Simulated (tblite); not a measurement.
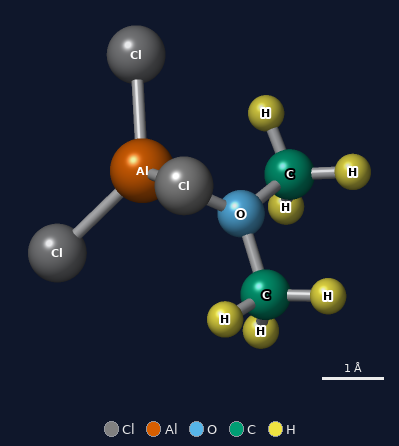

**Figure 1.** The structure (ball-and-stick view, seen at a tilt). Sticks mark near contacts. Bond lengths as drawn: Al–Cl 2.05 to 2.06 Å, Al–O 2.04 Å, C–H 1.09 Å and C–O 1.42 Å.

## Frequency calculation of C2H6AlCl3O

The run: frequency calculation of C2H6AlCl3O, SMILES C[O+](C)[Al-]([Cl])([Cl])[Cl]. Method and program: GFN2-xTB harmonic vibrations, gas phase (tblite 0.8.0).

**What the program printed**
```
mode    cm-1     km/mol
  1      30.6      0.16
  2      79.1      1.95
  3      85.1      1.66
  4     104.0      2.66
  5     122.9      9.06
  6     151.9      9.40
  7     154.4      7.40
  8     193.6      5.01
  9     199.8      0.11
 10     232.7     42.80
 11     271.8      6.02
 12     372.1     12.17
 13     436.6     19.81
 14     546.0    109.26
 15     559.7    110.89
 16     931.9    112.09
 17    1060.8     11.80
 18    1116.9      0.50
 19    1120.5     38.03
 20    1146.9      3.66
 21    1211.0      1.02
 22    1393.3     13.36
 23    1404.3      9.35
 24    1445.7      2.60
 25    1454.6     16.51
 26    1459.3      9.63
 27    1469.8      3.55
 28    2957.6     25.18
 29    2961.0      4.09
 30    2965.6     11.72
 31    2966.9     23.16
 32    3022.1      9.39
 33    3042.9      2.51
ZPE 219.343  H(298)-E 251.304  G(298)-E 120.536 kJ/mol  S 438.60 J/(mol K)
```

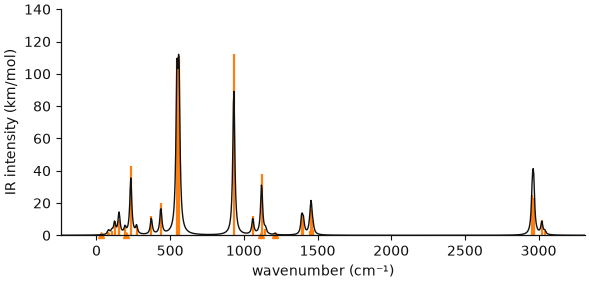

**Figure 2.** Harmonic infrared spectrum, unscaled: sticks (degenerate modes added up, dark ones marked on the axis) with a Lorentzian envelope of 16 cm⁻¹ full width, scaled to the tallest stick. 33 modes from 31 to 3043 cm⁻¹, none imaginary. The strongest line is at 932 cm⁻¹ (112 km/mol).

This output came from the following input.

**The input**
```
{"job": {"kind": "ir", "xc": "GFN2-xTB", "basis": "xTB"}, "charge": 0, "multiplicity": 1}
Cl     1.954400    -0.308566    -0.556854
Al     0.000048    -0.020877     0.002003
Cl    -0.751097     1.894551    -0.082910
Cl    -1.332676    -1.549800    -0.357600
O      0.156338    -0.207892     2.030758
C      1.296374    -0.500240     2.816532
C     -1.020981    -0.074648     2.806715
H      2.142167    -0.587943     2.138542
H      1.480581     0.305536     3.532973
H      1.156778    -1.443270     3.352672
H     -1.236240    -1.006938     3.336190
H     -1.835029     0.148143     2.118633
H     -0.913878     0.743891     3.523987
```

The first line tells a small driver script what to run in tblite; the rest is the geometry in Å.

Run as:
```bash
OMP_NUM_THREADS=1 python <driver script> task.json out
```

**Results in brief**

```json
{"quantity": "outcome", "value": "converged"}
{"quantity": "total energy", "value": "−717.0202 eV"}
{"quantity": "zero-point energy", "value": "52.4240 kcal/mol"}
{"quantity": "hardware", "value": "1 CPU thread, shared host"}
{"quantity": "peak memory", "value": "0.34 GiB"}
```

Timing: the GFN2-xTB harmonic vibrations run behind this (13 atoms in its input) took 0.48 s of wall time on one thread of Arm Neoverse V2. The machine was shared, so the time is rough.
